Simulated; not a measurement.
**Single-point calculation, with input and output: ScAlN2 (part 1 of 2)**

System: ScAlN2 (4 atoms in the cell).
Method: DFT, HSE06, plane waves, PAW, no spin polarisation (unnamed code).

The structure was built on a prototype by a generator; it need not be a known phase. The geometry comes from this level: r2SCAN. Figures and captions count atoms from 1; the log counts them from 0 in places.

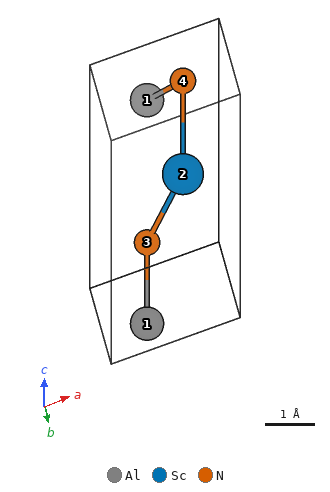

**Figure 1.** The structure as given in the input (ball-and-stick view of the cell of the calculation, seen at an oblique angle; atoms are numbered from 1 in the order of the input). Near neighbours in the crystal (not all of them lie inside the picture): Al has 4 N at 1.88 to 1.98 Å; Sc has 4 N at 2.02 to 2.16 Å; N has 1 Al at 1.88 Å and 3 Sc at 2.02 Å; N has 3 Al at 1.98 Å and 1 Sc at 2.16 Å.

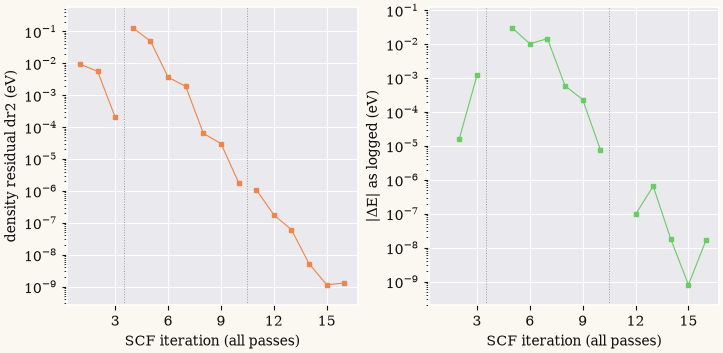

**Figure 2.** Convergence of the self-consistent field: density residual dr2 and size of the energy change against the SCF iteration. The run starts with a semilocal functional; after that each stretch between dotted lines is one SCF of the hybrid functional between two exact rebuilds of the exchange operator by the outer loop. Early passes are stopped at a loose threshold. The passes take 3, 7 and 6 iterations.

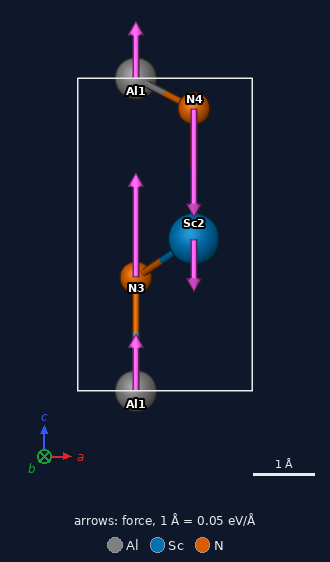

**Figure 3.** Forces on the atoms as pink arrows (ball-and-stick view of the cell of the calculation, along the b axis; atoms are numbered from 1 in the order of the input). The largest act on N3, N4 (0.09 eV/Å); Al1 (0.05 eV/Å); Sc2 (0.04 eV/Å). The geometry is not a stationary point of this energy.

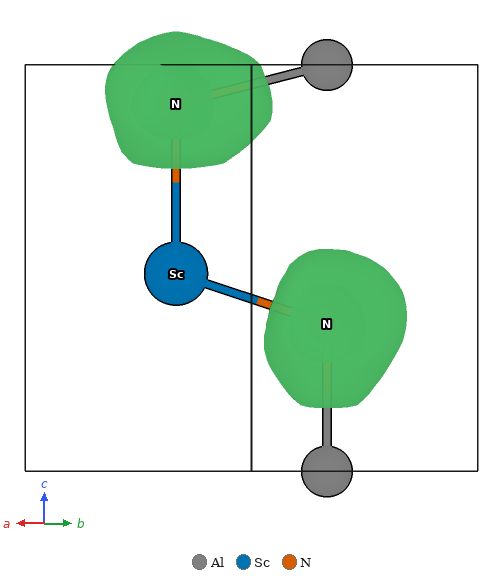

**Figure 4.** Isosurface of the ELF at 0.75 (green), seen along [110]. Only the valence region is drawn (cores and ρ < 0.01 e/Å³ removed). Sticks mark near contacts. The outline is the cell set on symmetry axes. Values along the shortest contacts: Al–N (1.88 Å): the ELF peaks at about 0.85 between the atoms (a polar covalent bond). Sc–N (2.02 Å): the ELF is about 0.25 at the midpoint. In a PAW calculation such maps are meaningful between the atoms, not at the nuclei.

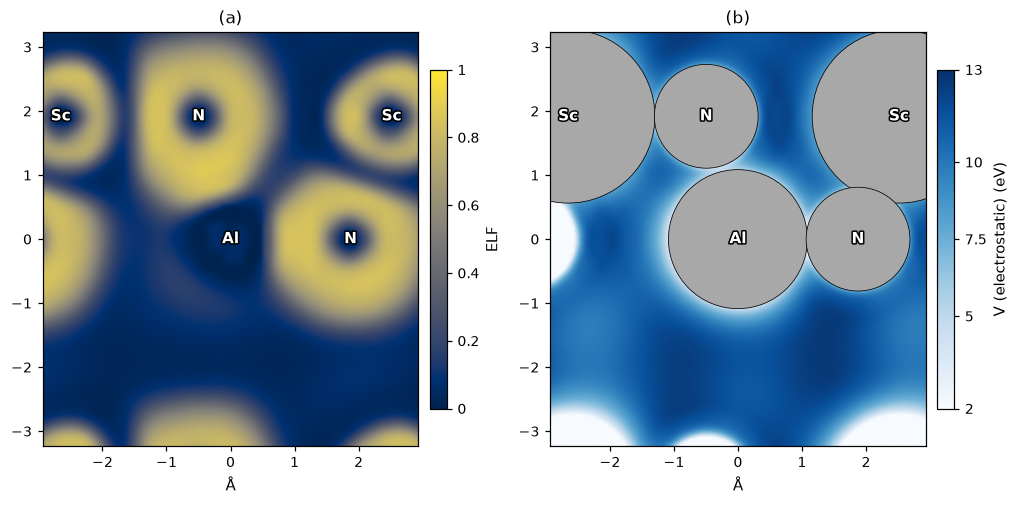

**Figure 5.** (a) ELF; (b) electrostatic potential (local pseudopotential plus Hartree) felt by an electron on the (110) plane of the conventional cell. Grey discs, where drawn, cover atomic cores. Atoms in the plane: Al, Sc and N. Sc–N (2.02 Å): the ELF is about 0.25 at the midpoint. Al–N (1.98 Å): the ELF is about 0.85 at the midpoint. Sc–N (2.16 Å): the ELF is about 0.20 at the midpoint. The strong features right at Sc lie inside the PAW spheres (semicore, d or f shells) and say nothing about bonding. Outside the cores the potential energy rises away from the atoms and is highest about 2.0 Å from the nearest atoms; outside the discs it spans about 10 eV, and its zero is arbitrary.

The input and output of the run follow.

**Input file**
```yaml
crystal:
  lattice:
    - [3.3222976074, 0.0, 0.0]
    - [-1.6611488037, 2.8771941269, 0.0]
    - [0.0, 0.0, 5.1666431235]
  atoms:
    - { symbol: Al, position: [0.3333333333, 0.6666666667, -0.0010057897] }
    - { symbol: Sc, position: [0.6666666667, 0.3333333333, 0.4856997081] }
    - { symbol: "N", position: [0.3333333333, 0.6666666667, 0.3620601101] }
    - { symbol: "N", position: [0.6666666667, 0.3333333333, 0.9032459716] }
kpoints:
  mp_grid: { grid: [6, 6, 4] }
  band_path:
    path:
      - [0.0, 0.0, 0.0]
      - [0.5, 0.0, 0.0]
      - [0.3333333333, 0.3333333333, 0.0]
      - [0.0, 0.0, 0.5]
      - [0.5, 0.0, 0.5]
      - [0.3333333333, 0.3333333333, 0.5]
    npoints: 1
hamiltonian:
  xc: hse06
scf:
  occupations: { method: fixed }
  n_extra_bands: 5
output:
  forces: true
  stress: true
  eigenvalues: true
  write_density: true
  write_potential: true
  elf: true
  volumetric_format: npy
```

Launched with:
```bash
dft run input.yaml --threads 4 --pin off --max-ram 5529MiB --backend cpu --events-out ev --progress --plain --runs-dir out
```

**What the program printed**
```
Warning: output.stress: scf.convergence.dr2_threshold = 1e-7 eV (the SCF's general default) is looser than the 4e-10 eV advised for a printed stress (1e-10 eV for each atom of the cell: 4). What an SCF threshold leaves in a stress goes as its square root, and in the free energy as the threshold itself, and one threshold admits the most on a small cell: of the crystals measured, under no hybrid functional and no lock of the moments, on runs that ended without the residual-converged pass, on stresses that held no estimate of that error, the worst erred by over 100 MPa in a component at 1e-7 eV an atom and by under 5 at 1e-10. Set scf.convergence.dr2_threshold to 4e-10 eV or tighter. The threshold is an SCF's pass mark: one that does not reach it within its budget of iterations ends unconverged, or closes short of it on a stop that the run arms, and scf.convergence.dr2_threshold's page says what that costs each kind of run
Warning: output.stress: scf.exx.energy_threshold = 1e-6 eV is looser than the 4e-8 eV advised for a stress under a hybrid functional (1e-8 eV for each atom of the cell: 4). Every SCF of the exchange loop can meet its threshold on dr2 while the loop round them stops early: no threshold on dr2 bounds what that leaves in the stress. Set scf.exx.energy_threshold to 4e-8 eV or tighter. The threshold is the loop's pass mark: a loop that does not reach it within its budget of cycles ends unconverged, and scf.exx.energy_threshold's page has the law
scf.n_extra_bands = 5 over 12 filled bands (N_el = 24.0): the run solves 17 bands
Engine: dft, aarch64-unknown-linux-gnu
Pseudopotentials: kind: paw
Pseudopotential: Al, paw, valence charge 3, recommended cutoff 420 eV (normal), Al.paw
Pseudopotential: Sc, paw, valence charge 11, recommended cutoff 420 eV (normal), Sc.paw
Pseudopotential: N, paw, valence charge 5, recommended cutoff 420 eV (normal), N.paw
Functional definition: HSE06
  parameter a = 0.25
  parameter omega = 0.11/bohr
  exchange = pbe_x - a*pbe_x_sr(omega) + a*exact_x_sr(omega)
  correlation = pbe_c
davidson cushion auto → on  (no smearing: the cushion is to keep the highest requested band from converging to the state above it; pin scf.eigensolver.cushion to override)
Crystal: 4 atoms, lattice volume = 49.387 Å³
Basis set: ecut = 420 eV, 965 PW (Γ), exchange–correlation on 48×48×72 points (8 copies of the dense FFT grid, shifted against one another)
Bands: 17, of which v1, the nominal top of the filled ones, is band 12 counted from 1 (11 counted from 0)
Symmetry: 6 space group operations
Space group: P3m1 (ITA 156), of the structure as read, at distance tolerance 3.7e-5 Å
k-points: 24 of 144 (time reversal used)
Non-local potential: Al, projectors of the file, l = 0: 2, l = 1: 2, l = 2: 1
Non-local potential: Sc, projectors of the file, l = 0: 3, l = 1: 2, l = 2: 3, l = 3: 1
Non-local potential: N, projectors of the file, l = 0: 2, l = 1: 2, l = 2: 1
PAW form: soft (Blöchl's): semilocal exchange-correlation on the pseudo side does not see the compensation charge
PAW frozen core: Al, regenerated for the run's functional, and the local potential with it (the file was generated under x = pbe(κ = 0.804, μ = 0.2195149727645171), c = pbe(β = 0.06672455060314922))
PAW frozen core: Sc, regenerated for the run's functional, and the local potential with it (the file was generated under x = pbe(κ = 0.804, μ = 0.2195149727645171), c = pbe(β = 0.06672455060314922))
PAW frozen core: N, regenerated for the run's functional, and the local potential with it (the file was generated under x = pbe(κ = 0.804, μ = 0.2195149727645171), c = pbe(β = 0.06672455060314922))
PAW one-centre angular grid: Al, 110 points (default); XC on 64 Gauss nodes
PAW one-centre angular grid: Sc, 590 points (default); XC on 64 Gauss nodes
PAW one-centre angular grid: N, 110 points (default); XC on 64 Gauss nodes
Initial density: superposition of atomic densities (neutral atoms: chi_scale 0, normalization atom), corrected by the library's trained network
Initial wavefunctions: pseudopotential atomic-orbital guess
Functional: x = pbe(κ = 0.804, μ = 0.2195149727645171), c = pbe(β = 0.06672455060314922), warm-up for x = pbe(κ = 0.804, μ = 0.2195149727645171) + 0.25 (exact − pbe) at short range (hse, ω = 0.20786987370883472 Å⁻¹), c = pbe(β = 0.06672455060314922); HSE06 as pw.x's `hse` composes it (authors' and Libxc's form: `xc: wpbeh`)
SCF iter   1: F=—  HF=-3446.984160 eV  |F-HF|=—  |Δ(HF+E_count)|=         —  Δρ=3.56e-3  dr2=9.36e-3  ethr=1.77e-3  ⟨swp⟩=5.8  Hψ=1895  notcnv=0
preconditioner: auto → none  [insulator: Δε(μ)=3.217 eV  Ē_g=10.085 eV  n_scr=8 (ndim 8)  ℏωp=21.1 eV  f_vac=0.000]
SCF iter   2: F=—  HF=-3446.984176 eV  |F-HF|=—  |Δ(HF+E_count)|=   1.64e-5  Δρ=3.15e-3  dr2=5.56e-3  ethr=3.90e-5  ⟨swp⟩=4.3  Hψ=1411  notcnv=0  defer=1
iter 3 solved again at ethr=8.32e-7 eV; its pass at ethr=2.32e-5 eV (dr2=2.00e-4 eV) is discarded
SCF iter   3: F=-3446.983009 eV  HF=-3446.982986 eV  |F-HF|=2.33e-5  |Δ(HF+E_count)|=   1.19e-3  Δρ=8.23e-4  dr2=2.02e-4  ethr=8.32e-7  ⟨swp⟩=3.5  Hψ=2099  notcnv=0
SCF 1 stopped early in 3 iterations: F = -3446.983009 eV  dr2 = 2.02e-4
  greatest PAW one-centre occupation: 0.998 electrons in one spin orbital (limit 2), on the Sc atom at site 1 (counted from 0), in its partial waves of l = 0
Initial density: handed on by an earlier stage of this run
Initial wavefunctions: those handed on with the density
Functional: x = pbe(κ = 0.804, μ = 0.2195149727645171) + 0.25 (exact − pbe) at short range (hse, ω = 0.20786987370883472 Å⁻¹), c = pbe(β = 0.06672455060314922); HSE06 as pw.x's `hse` composes it (authors' and Libxc's form: `xc: wpbeh`)
Exchange kernel: α = 0.2500, screened, ω = 0.2079 Å⁻¹, Wigner–Seitz truncation, v(0) = 1044.9915 eV·Å³, q-mesh 6×6×4, nearest image of the exchange supercell L = 19.93 Å, pair-density grid 18×18×25, without the augmentation charges, whose exchange is taken in its separable form by FFT convolution over the k-point mesh (sized by the pseudopotential files, 20×20×36 at the most), smooth part of the exact exchange by density-matrix convolution
Frozen-core exchange: fock
```

The HSE06 single point behind this (4 atoms in its input) took 34 s of wall time on 4 threads of Arm Neoverse V1, with a peak memory of 1.5 GiB. The host was shared, and the unnamed code was a development build.
